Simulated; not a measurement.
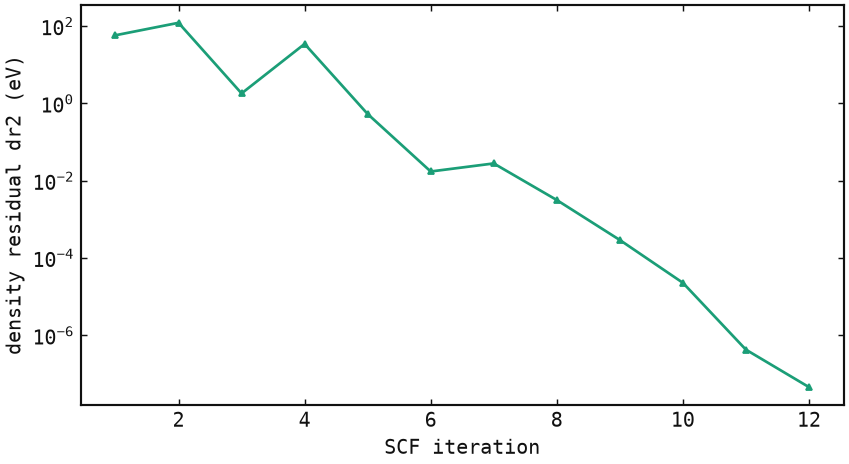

The plot shows the SCF iterations of a calculation: density residual dr2.

PtSe$_{2}$ (6 atoms in the cell), run with an electronic-structure code.

```
crystal:
  lattice:
    - [5.3588643684, 0.0, 0.0]
    - [-2.6794321842, 4.6409126785, 0.0]
    - [0.0, 0.0, 5.3332574784]
  atoms:
    - { symbol: Pt, position: [0.3333333333, 0.6666666667, 0.2516077412] }
    - { symbol: Pt, position: [0.3333333333, 0.6666666667, 0.7483922588] }
    - { symbol: Se, position: [0.8357157811, 0.1642842189, 0.5] }
    - { symbol: Se, position: [0.8357157811, 0.6714315621, 0.5] }
    - { symbol: Se, position: [0.3285684379, 0.1642842189, 0.5] }
    - { symbol: Se, position: [0.6666666667, 0.3333333333, 0.0] }
basis:
  ecutwfc: 420
kpoints:
  mp_grid: { grid: [12, 12, 8] }
hamiltonian:
  xc: pbe
scf:
  occupations: { method: gaussian, width: 0.1 }
  initial_density: { chi_scale: 0.3 }
output:
  forces: true
  eigenvalues: true
  stress: true
```

Run as:
```bash
dft run input.yaml --threads 1 --pin off --max-ram 2560MiB --backend cpu --events-out ev --progress --plain --runs-dir out
```

Question: How did this run end?

Answer: It converged, after 12 iterations. The residual falls unevenly and jumps up by a factor of two or more twice on the way down, most sharply at step 4 (by a factor of about 20).

Question: What is the residual at the start and at the end?

Answer: It starts near 60 and ends near 5 × 10⁻⁸ eV.

Cost: the run behind this (6 atoms in its input) needed 97 s of wall time on one thread of Arm Neoverse V1, with a peak memory of 0.7 GiB. The host was shared, so the time is rough. The program was a development build.
